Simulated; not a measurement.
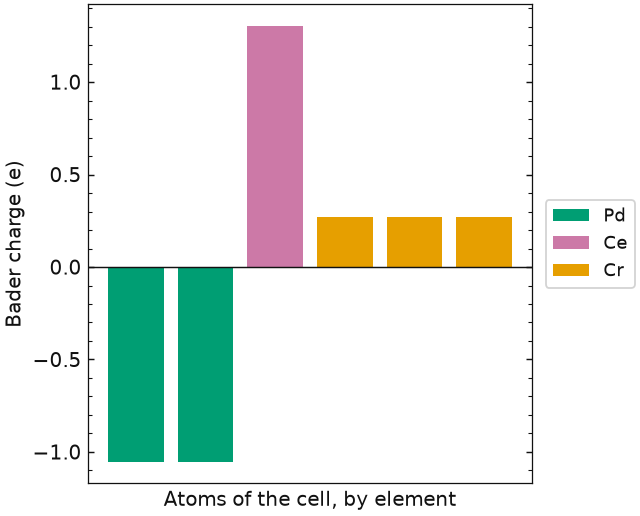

Describe the figure.

Bader charges of the atoms (positive: electrons lost). System: CeCr₃Pd₂, space group P6/mmm (No. 191), 6 atoms in the cell, a structure borrowed from another compound. Computed with an electronic-structure code: DFT with LDA, PAW plane waves, 5×5×5 k mesh, Fermi-Dirac smearing of 0.058 eV.

The Bader charges are Ce +1.30 e, Cr +0.27 e and Pd −1.05 e. Summed over the cell, Ce gives up most (1.3 e) and Pd takes most (2.1 e).

The run is magnetic, with moments that cancel, so time reversal doesn't pair the spinor levels. The run may have settled in a state above the lowest, so this need not be the ground state. The structure was built from a prototype or by substitution, so it need not be a known phase. Some starting moments didn't survive the run.

Run time: the run behind this (6 atoms in its input) took 5.4 min of wall time on 2 threads (processor not recorded). The program was a development build.
